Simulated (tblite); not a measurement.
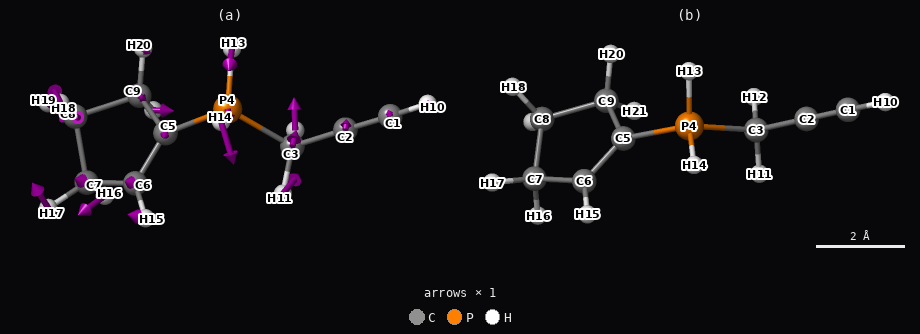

The structure of C8H12P (charge +1) before (left) and after (right) a relaxation, at one scale. The purple arrows give the displacements, at their true length.

Style: ball-and-stick. Shown at a tilt.

These are results of GFN2-xTB geometry optimisation, gas phase in tblite 0.8.0, not measurements. 

Question: What changed between the two?

Answer: H14 moves most after the best rigid fit: 1.06 Å. Largest moves by element: H 1.06 Å, C 0.46 Å, P 0.39 Å. Some distances before and after: C1–C2 1.222 → 1.197 Å, P4–C5 1.797 → 1.775 Å, P4–H14 1.397 → 1.375 Å, C9–H21 1.112 → 1.093 Å. Bond angles that change, for instance: H18–C8–H19 116.3° → 108.0°, C3–P4–C5 106.7° → 114.7°, H16–C7–H17 114.7° → 106.9°. Among other motions, torsion angles change about P4–C5 by about 40°. The energy falls by 52.4 kJ/mol in 151 geometry steps. The run took 1.2 s on 1 thread of Intel(R) Xeon(R) 6975P-C (shared host).
